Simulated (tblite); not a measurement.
# Geometry relaxation of C$_{4}$H$_{7}$P

System: C$_{4}$H$_{7}$P, SMILES C#CP(C)C.
Method: GFN2-xTB geometry optimisation, gas phase (tblite 0.8.0).

It belongs to a series of runs on one base structure; here: cPr replaced by ethynyl.

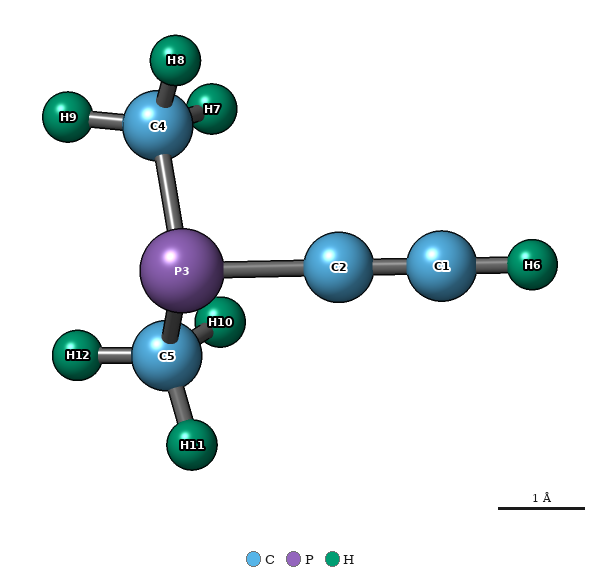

Fig. 1: The structure as given in the input (ball-and-stick view, seen at a tilt; atoms are numbered from 1 in the order of the input). Bond lengths as drawn: C–C 1.20 Å, C–H 1.06 to 1.10 Å and C–P 1.83 to 1.85 Å.

### Input file
```
{"job": {"kind": "relax", "xc": "GFN2-xTB", "basis": "xTB"}, "charge": 0, "multiplicity": 1}
C      2.336000    -0.609000    -0.832700
C      1.476100    -0.471600    -0.001300
P      0.202900    -0.284100     1.299100
C     -0.261400     1.482200     1.003100
C     -1.214600    -1.102500     0.457700
H      3.077200    -0.724300    -1.576600
H     -0.478600     1.678600    -0.045400
H      0.560200     2.140300     1.326800
H     -1.142000     1.732700     1.598700
H     -1.367800    -0.716000    -0.558200
H     -1.045200    -2.181100     0.380500
H     -2.141600    -0.945900     1.015500
```

The first line tells a small driver script what to run in tblite; the rest is the geometry in Å.

Machine: 1 CPU thread, shared host.

Command:
```bash
OMP_NUM_THREADS=1 python <driver script> task.json out
```

### Log
```
step      E/eV     max force
  0    -396.22908    1.059
  1    -396.25565    1.130
  2    -396.25703    1.598
  3    -396.27515    0.313
  4    -396.28094    0.345
  5    -396.29037    0.468
  6    -396.29409    0.239
  7    -396.29621    0.071
  8    -396.29671    0.058
  9    -396.29702    0.042
 10    -396.29728    0.045
 11    -396.29751    0.035
 12    -396.29765    0.033
 13    -396.29778    0.033
 14    -396.29794    0.041
 15    -396.29813    0.046
 16    -396.29827    0.037
 17    -396.29835    0.026
 18    -396.29842    0.031
 19    -396.29853    0.038
 20    -396.29866    0.042
 21    -396.29878    0.029
 22    -396.29889    0.033
 23    -396.29900    0.029
 24    -396.29911    0.034
 25    -396.29918    0.022
 26    -396.29920    0.012
 27    -396.29921    0.010
 28    -396.29922    0.010
 29    -396.29923    0.015
 30    -396.29924    0.015
 31    -396.29925    0.009
```

### Trajectory as extended XYZ (Å, eV, eV/Å), 18 of the 32 frames kept, from step=0 to step=31
```
12
Properties=species:S:1:pos:R:3:forces:R:3 step=0 energy=-396.22908
C     2.3360   -0.6090   -0.8327   -0.1390   0.0180   0.1180
C     1.4761   -0.4716   -0.0013   -0.8010   0.1870   0.4010
P     0.2029   -0.2841    1.2991    1.0260  -0.1980  -0.1750
C    -0.2614    1.4822    1.0031    0.1940   0.3740  -0.0130
C    -1.2146   -1.1025    0.4577   -0.3600  -0.1870  -0.6480
H     3.0772   -0.7243   -1.5766   -0.1040   0.0090   0.1680
H    -0.4786    1.6786   -0.0454    0.0170  -0.0130  -0.0600
H     0.5602    2.1403    1.3268   -0.2430  -0.2730  -0.1210
H    -1.1420    1.7327    1.5987    0.0690  -0.1060  -0.0080
H    -1.3678   -0.7160   -0.5582    0.0850  -0.0150   0.1450
H    -1.0452   -2.1811    0.3805    0.0590   0.1740   0.1010
H    -2.1416   -0.9459    1.0155    0.1980   0.0300   0.0930
12
Properties=species:S:1:pos:R:3:forces:R:3 step=2 energy=-396.25703
C     2.3175   -0.6062   -0.8156    1.1320  -0.1820  -1.1130
C     1.4570   -0.4657    0.0003   -1.0410   0.2430   0.6560
P     0.2391   -0.2917    1.2923   -0.3020   0.0130  -0.0330
C    -0.2555    1.4932    1.0016   -0.1200  -0.3920  -0.1130
C    -1.2255   -1.1085    0.4369    0.3410   0.1310   0.3760
H     3.0722   -0.7238   -1.5689   -0.5040   0.0700   0.5510
H    -0.4777    1.6781   -0.0479    0.0360  -0.0040  -0.0310
H     0.5530    2.1315    1.3226    0.2250   0.1850   0.0470
H    -1.1386    1.7278    1.5983    0.0770  -0.1170  -0.0040
H    -1.3648   -0.7153   -0.5561   -0.0190   0.1350  -0.3600
H    -1.0427   -2.1757    0.3841    0.0360  -0.1320  -0.0270
H    -2.1329   -0.9444    1.0194    0.1390   0.0500   0.0500
12
Properties=species:S:1:pos:R:3:forces:R:3 step=4 energy=-396.28094
C     2.3214   -0.6069   -0.8199   -0.2570   0.0410   0.2260
C     1.4477   -0.4621   -0.0011   -0.0520   0.0650  -0.2360
P     0.2346   -0.2919    1.2918   -0.1290   0.0060   0.0300
C    -0.2561    1.4861    0.9995    0.0580  -0.0870  -0.0230
C    -1.2185   -1.1057    0.4416    0.1240   0.0480  -0.0180
H     3.0638   -0.7228   -1.5590   -0.0550   0.0020   0.0980
H    -0.4767    1.6778   -0.0491    0.0270  -0.0230  -0.0320
H     0.5564    2.1340    1.3228    0.0240  -0.0060  -0.0320
H    -1.1366    1.7243    1.5982    0.0540  -0.1090  -0.0050
H    -1.3646   -0.7127   -0.5626    0.0340   0.0220  -0.0430
H    -1.0415   -2.1778    0.3838    0.0330  -0.0060  -0.0090
H    -2.1286   -0.9429    1.0212    0.1400   0.0480   0.0450
12
Properties=species:S:1:pos:R:3:forces:R:3 step=5 energy=-396.29037
C     2.3132   -0.6056   -0.8136   -0.3470   0.0580   0.3090
C     1.4298   -0.4544   -0.0083    0.0370   0.0250  -0.2050
P     0.2347   -0.2938    1.2908   -0.1230   0.0290   0.0920
C    -0.2527    1.4795    0.9965    0.0580   0.0680   0.0070
C    -1.2105   -1.1030    0.4392   -0.0290  -0.0250  -0.1020
H     3.0529   -0.7216   -1.5444    0.1470  -0.0270  -0.1190
H    -0.4746    1.6765   -0.0521    0.0300  -0.0510   0.0050
H     0.5583    2.1335    1.3205   -0.0220  -0.0680  -0.0500
H    -1.1319    1.7157    1.5979    0.0370  -0.0860  -0.0130
H    -1.3623   -0.7096   -0.5691    0.0580  -0.0320   0.1000
H    -1.0386   -2.1785    0.3841    0.0320   0.0660  -0.0260
H    -2.1172   -0.9393    1.0255    0.1220   0.0410   0.0020
12
Properties=species:S:1:pos:R:3:forces:R:3 step=7 energy=-396.29621
C     2.3016   -0.6037   -0.8050    0.0030   0.0020  -0.0240
C     1.4092   -0.4458   -0.0159   -0.0490   0.0120   0.0200
P     0.2302   -0.2941    1.2938   -0.0370   0.0250   0.0430
C    -0.2486    1.4766    0.9941   -0.0140   0.0570   0.0120
C    -1.2053   -1.1020    0.4344   -0.0490  -0.0250  -0.0070
H     3.0474   -0.7214   -1.5346    0.0420  -0.0070  -0.0370
H    -0.4714    1.6729   -0.0543    0.0220  -0.0550   0.0040
H     0.5601    2.1307    1.3167    0.0220  -0.0350  -0.0230
H    -1.1266    1.7051    1.5971   -0.0180  -0.0130   0.0040
H    -1.3577   -0.7079   -0.5712    0.0440  -0.0140   0.0540
H    -1.0345   -2.1765    0.3829    0.0340   0.0280  -0.0400
H    -2.1031   -0.9345    1.0291   -0.0010   0.0250  -0.0070
12
Properties=species:S:1:pos:R:3:forces:R:3 step=9 energy=-396.29702
C     2.3001   -0.6033   -0.8050    0.0110   0.0020  -0.0340
C     1.4062   -0.4447   -0.0166   -0.0090   0.0010   0.0110
P     0.2274   -0.2928    1.2960    0.0170   0.0040  -0.0080
C    -0.2490    1.4783    0.9945   -0.0160  -0.0080   0.0080
C    -1.2064   -1.1027    0.4345    0.0050   0.0070   0.0330
H     3.0486   -0.7216   -1.5352   -0.0280   0.0050   0.0260
H    -0.4701    1.6699   -0.0545    0.0090  -0.0360  -0.0100
H     0.5616    2.1291    1.3154    0.0280  -0.0080  -0.0080
H    -1.1272    1.7037    1.5973   -0.0260   0.0180   0.0080
H    -1.3552   -0.7082   -0.5692    0.0250   0.0140  -0.0050
H    -1.0324   -2.1754    0.3808    0.0250  -0.0070  -0.0250
H    -2.1023   -0.9329    1.0291   -0.0410   0.0080   0.0030
12
Properties=species:S:1:pos:R:3:forces:R:3 step=11 energy=-396.29751
C     2.2985   -0.6026   -0.8061   -0.0320   0.0090   0.0120
C     1.4046   -0.4441   -0.0169    0.0220  -0.0030  -0.0130
P     0.2268   -0.2917    1.2972    0.0210  -0.0140  -0.0040
C    -0.2503    1.4792    0.9955    0.0030  -0.0310   0.0020
C    -1.2072   -1.1028    0.4364    0.0210   0.0170   0.0120
H     3.0482   -0.7215   -1.5346   -0.0230   0.0040   0.0160
H    -0.4686    1.6651   -0.0551   -0.0040  -0.0160  -0.0020
H     0.5644    2.1271    1.3137   -0.0050  -0.0020  -0.0050
H    -1.1295    1.7043    1.5980    0.0010   0.0290  -0.0070
H    -1.3516   -0.7076   -0.5677    0.0100   0.0220  -0.0060
H    -1.0293   -2.1748    0.3776    0.0040   0.0010   0.0030
H    -2.1047   -0.9314    1.0292   -0.0190  -0.0160  -0.0090
12
Properties=species:S:1:pos:R:3:forces:R:3 step=13 energy=-396.29778
C     2.2960   -0.6017   -0.8066   -0.0130   0.0050   0.0030
C     1.4031   -0.4433   -0.0172   -0.0030   0.0020   0.0110
P     0.2279   -0.2920    1.2980   -0.0070  -0.0120   0.0250
C    -0.2507    1.4780    0.9960    0.0090  -0.0120  -0.0020
C    -1.2066   -1.1019    0.4378    0.0040   0.0030  -0.0130
H     3.0463   -0.7212   -1.5328    0.0040   0.0010  -0.0160
H    -0.4679    1.6611   -0.0556   -0.0070  -0.0110   0.0080
H     0.5656    2.1256    1.3123   -0.0190  -0.0040  -0.0050
H    -1.1303    1.7060    1.5978    0.0210   0.0190  -0.0160
H    -1.3487   -0.7057   -0.5670    0.0060   0.0180   0.0130
H    -1.0271   -2.1741    0.3759   -0.0070   0.0150   0.0130
H    -2.1065   -0.9314    1.0286    0.0120  -0.0230  -0.0210
12
Properties=species:S:1:pos:R:3:forces:R:3 step=15 energy=-396.29813
C     2.2922   -0.6002   -0.8074    0.0210  -0.0040  -0.0150
C     1.4013   -0.4424   -0.0162   -0.0240   0.0000   0.0390
P     0.2287   -0.2936    1.3011   -0.0260   0.0010   0.0330
C    -0.2505    1.4751    0.9966    0.0040   0.0190  -0.0050
C    -1.2052   -1.1004    0.4388   -0.0120  -0.0140  -0.0210
H     3.0437   -0.7206   -1.5318    0.0070   0.0030  -0.0280
H    -0.4676    1.6548   -0.0556   -0.0040  -0.0110   0.0030
H     0.5657    2.1235    1.3100   -0.0030   0.0030  -0.0040
H    -1.1297    1.7102    1.5961    0.0170  -0.0020  -0.0070
H    -1.3444   -0.7014   -0.5654    0.0050   0.0130   0.0120
H    -1.0249   -2.1721    0.3749   -0.0070   0.0050   0.0050
H    -2.1082   -0.9336    1.0260    0.0230  -0.0130  -0.0130
12
Properties=species:S:1:pos:R:3:forces:R:3 step=16 energy=-396.29827
C     2.2907   -0.5996   -0.8079    0.0170  -0.0040  -0.0080
C     1.4009   -0.4422   -0.0152   -0.0120  -0.0040   0.0350
P     0.2284   -0.2942    1.3032   -0.0200   0.0060   0.0180
C    -0.2504    1.4741    0.9968    0.0030   0.0210  -0.0050
C    -1.2047   -1.0999    0.4390   -0.0090  -0.0140  -0.0150
H     3.0428   -0.7203   -1.5323   -0.0070   0.0060  -0.0180
H    -0.4676    1.6518   -0.0555   -0.0020  -0.0090  -0.0050
H     0.5657    2.1228    1.3090    0.0090   0.0090  -0.0030
H    -1.1291    1.7123    1.5952    0.0070  -0.0080   0.0020
H    -1.3424   -0.6992   -0.5643    0.0040   0.0120   0.0020
H    -1.0242   -2.1712    0.3746   -0.0040  -0.0080  -0.0020
H    -2.1088   -0.9351    1.0245    0.0140  -0.0060  -0.0020
12
Properties=species:S:1:pos:R:3:forces:R:3 step=18 energy=-396.29842
C     2.2896   -0.5991   -0.8081   -0.0100   0.0000   0.0180
C     1.4011   -0.4427   -0.0128    0.0190  -0.0120   0.0120
P     0.2271   -0.2945    1.3059    0.0020   0.0060  -0.0100
C    -0.2501    1.4741    0.9968    0.0030   0.0050  -0.0030
C    -1.2046   -1.1001    0.4386    0.0060  -0.0030   0.0000
H     3.0416   -0.7196   -1.5338   -0.0290   0.0100   0.0040
H    -0.4679    1.6487   -0.0557    0.0000  -0.0020  -0.0100
H     0.5661    2.1228    1.3079    0.0150   0.0120  -0.0050
H    -1.1283    1.7141    1.5945   -0.0040  -0.0060   0.0100
H    -1.3405   -0.6964   -0.5634    0.0010   0.0050  -0.0110
H    -1.0238   -2.1710    0.3741    0.0010  -0.0170  -0.0120
H    -2.1090   -0.9369    1.0229   -0.0040   0.0010   0.0080
12
Properties=species:S:1:pos:R:3:forces:R:3 step=20 energy=-396.29866
C     2.2873   -0.5984   -0.8068   -0.0270   0.0030   0.0320
C     1.4019   -0.4441   -0.0074    0.0320  -0.0120  -0.0040
P     0.2252   -0.2943    1.3094    0.0160  -0.0010  -0.0180
C    -0.2493    1.4750    0.9964    0.0020  -0.0160  -0.0010
C    -1.2040   -1.1010    0.4375    0.0150   0.0110   0.0130
H     3.0367   -0.7176   -1.5357   -0.0320   0.0090   0.0120
H    -0.4681    1.6438   -0.0569    0.0040   0.0130  -0.0020
H     0.5681    2.1237    1.3056    0.0010   0.0030  -0.0140
H    -1.1272    1.7158    1.5944   -0.0020   0.0020   0.0050
H    -1.3375   -0.6919   -0.5629   -0.0030  -0.0150  -0.0070
H    -1.0232   -2.1721    0.3722    0.0040   0.0000  -0.0230
H    -2.1089   -0.9394    1.0214   -0.0110   0.0030   0.0060
12
Properties=species:S:1:pos:R:3:forces:R:3 step=22 energy=-396.29889
C     2.2838   -0.5976   -0.8044   -0.0020  -0.0010   0.0070
C     1.4026   -0.4459   -0.0007    0.0000  -0.0020   0.0110
P     0.2242   -0.2944    1.3128    0.0030  -0.0060   0.0130
C    -0.2482    1.4749    0.9958   -0.0010  -0.0140  -0.0010
C    -1.2025   -1.1012    0.4368    0.0020   0.0090   0.0080
H     3.0291   -0.7148   -1.5366   -0.0060   0.0040  -0.0050
H    -0.4680    1.6387   -0.0584    0.0040   0.0200   0.0090
H     0.5703    2.1245    1.3017   -0.0120  -0.0090  -0.0180
H    -1.1256    1.7177    1.5943    0.0090   0.0030  -0.0050
H    -1.3339   -0.6878   -0.5626   -0.0060  -0.0290   0.0060
H    -1.0218   -2.1728    0.3684    0.0070   0.0230  -0.0220
H    -2.1089   -0.9420    1.0199    0.0010   0.0030  -0.0040
12
Properties=species:S:1:pos:R:3:forces:R:3 step=24 energy=-396.29911
C     2.2806   -0.5969   -0.8017    0.0210  -0.0050  -0.0180
C     1.4036   -0.4478    0.0063   -0.0240   0.0040   0.0210
P     0.2237   -0.2949    1.3168   -0.0120  -0.0040   0.0320
C    -0.2473    1.4736    0.9953   -0.0020   0.0030  -0.0030
C    -1.2010   -1.1007    0.4371   -0.0110  -0.0030  -0.0050
H     3.0216   -0.7119   -1.5379    0.0130  -0.0010  -0.0150
H    -0.4676    1.6359   -0.0591   -0.0010   0.0120   0.0060
H     0.5716    2.1246    1.2968   -0.0040  -0.0120  -0.0070
H    -1.1237    1.7197    1.5940    0.0090   0.0010  -0.0060
H    -1.3312   -0.6863   -0.5620   -0.0060  -0.0140   0.0040
H    -1.0200   -2.1718    0.3633    0.0100   0.0170  -0.0050
H    -2.1091   -0.9440    1.0184    0.0080   0.0010  -0.0050
12
Properties=species:S:1:pos:R:3:forces:R:3 step=26 energy=-396.29920
C     2.2796   -0.5968   -0.8008    0.0020  -0.0010  -0.0040
C     1.4043   -0.4488    0.0097   -0.0040   0.0000   0.0030
P     0.2228   -0.2953    1.3196   -0.0050   0.0000   0.0050
C    -0.2470    1.4731    0.9950   -0.0010   0.0030  -0.0010
C    -1.2007   -1.1005    0.4372   -0.0030  -0.0020  -0.0040
H     3.0190   -0.7107   -1.5393    0.0020   0.0000  -0.0010
H    -0.4675    1.6355   -0.0591   -0.0040   0.0040  -0.0020
H     0.5720    2.1242    1.2945    0.0070  -0.0060   0.0020
H    -1.1227    1.7207    1.5937    0.0000   0.0030   0.0000
H    -1.3306   -0.6866   -0.5617   -0.0050   0.0020  -0.0050
H    -1.0187   -2.1708    0.3607    0.0110  -0.0010   0.0050
H    -2.1092   -0.9448    1.0176    0.0000  -0.0010   0.0010
12
Properties=species:S:1:pos:R:3:forces:R:3 step=27 energy=-396.29921
C     2.2797   -0.5968   -0.8008   -0.0040   0.0000   0.0020
C     1.4043   -0.4488    0.0097    0.0020  -0.0010  -0.0010
P     0.2226   -0.2953    1.3198   -0.0020   0.0010  -0.0040
C    -0.2471    1.4732    0.9949    0.0000   0.0010  -0.0010
C    -1.2008   -1.1005    0.4371    0.0000   0.0000  -0.0020
H     3.0192   -0.7107   -1.5395   -0.0020   0.0010   0.0030
H    -0.4677    1.6358   -0.0591   -0.0040   0.0030  -0.0010
H     0.5721    2.1240    1.2946    0.0060  -0.0050   0.0020
H    -1.1226    1.7208    1.5937   -0.0010   0.0040   0.0010
H    -1.3308   -0.6867   -0.5618   -0.0040   0.0020  -0.0040
H    -1.0185   -2.1707    0.3608    0.0090  -0.0020   0.0050
H    -2.1092   -0.9448    1.0176   -0.0020  -0.0020   0.0010
12
Properties=species:S:1:pos:R:3:forces:R:3 step=29 energy=-396.29923
C     2.2796   -0.5969   -0.8007   -0.0100   0.0010   0.0080
C     1.4043   -0.4489    0.0101    0.0080  -0.0020  -0.0050
P     0.2220   -0.2953    1.3201    0.0000   0.0030  -0.0150
C    -0.2471    1.4734    0.9948    0.0010  -0.0010   0.0010
C    -1.2011   -1.1006    0.4367    0.0040   0.0020   0.0020
H     3.0192   -0.7106   -1.5395   -0.0060   0.0010   0.0070
H    -0.4681    1.6364   -0.0592    0.0000   0.0010   0.0010
H     0.5728    2.1232    1.2947    0.0030  -0.0030   0.0000
H    -1.1225    1.7212    1.5937    0.0010   0.0050   0.0020
H    -1.3314   -0.6867   -0.5623   -0.0020  -0.0020   0.0010
H    -1.0171   -2.1707    0.3612    0.0030   0.0000   0.0010
H    -2.1093   -0.9451    1.0176   -0.0020  -0.0050  -0.0020
12
Properties=species:S:1:pos:R:3:forces:R:3 step=31 energy=-396.29925
C     2.2786   -0.5969   -0.8002   -0.0020   0.0010   0.0020
C     1.4043   -0.4494    0.0115   -0.0010   0.0000  -0.0020
P     0.2212   -0.2951    1.3204   -0.0010   0.0040  -0.0070
C    -0.2470    1.4734    0.9945    0.0000   0.0020   0.0010
C    -1.2010   -1.1006    0.4362    0.0020  -0.0010   0.0010
H     3.0177   -0.7100   -1.5393   -0.0010  -0.0010   0.0030
H    -0.4687    1.6366   -0.0593    0.0030   0.0000   0.0020
H     0.5742    2.1218    1.2941    0.0000   0.0010  -0.0020
H    -1.1219    1.7225    1.5937    0.0030   0.0040   0.0030
H    -1.3318   -0.6865   -0.5627    0.0000  -0.0050   0.0040
H    -1.0149   -2.1704    0.3611   -0.0030   0.0010  -0.0020
H    -2.1095   -0.9461    1.0172    0.0000  -0.0080  -0.0030
```

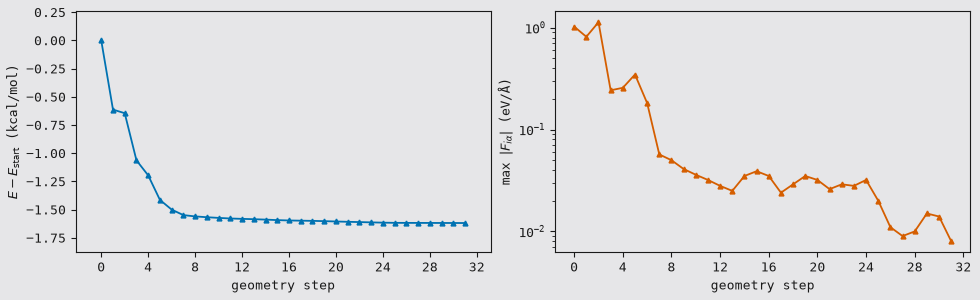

Fig. 2: Progress of the relaxation, step by step (steps are counted from 0).

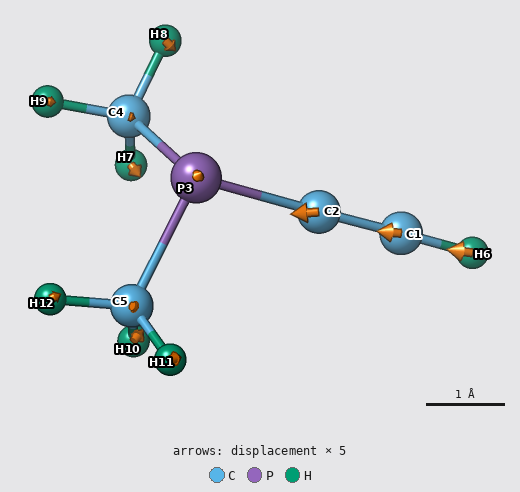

Fig. 3: The starting structure with the displacements as orange arrows, magnified 5 times (ball-and-stick view, seen at a tilt). The two geometries are laid on each other by the best rigid fit. The largest move after the best rigid fit is that of C2, 0.076 Å. Largest moves by element: C 0.076 Å, H 0.072 Å, P 0.030 Å. Distances before and after: C2–P3 1.830 → 1.771 Å, P3–C5 1.840 → 1.858 Å, C4–H8 1.101 → 1.088 Å, P3–C4 1.850 → 1.858 Å. Among the angles that change: C1–C2–P3 178.3° → 174.6°, C2–P3–C5 99.5° → 97.0°, C2–P3–C4 99.1° → 97.0°. After 31 geometry steps the energy has fallen by 1.62 kcal/mol. The largest force component goes from 1 to 0.008 eV/Å. (Atoms are counted from 1 in the order of the input.)

### Results in brief

| quantity | value |
| --- | --- |
| outcome | converged |
| total energy | −396.2993 eV |
| peak memory | 0.18 GiB |

Cost: the GFN2-xTB geometry optimisation behind this (12 atoms in its input) took 0.1 s of wall time on one thread of Arm Neoverse V2. The machine was shared with other jobs, which can slow a run.
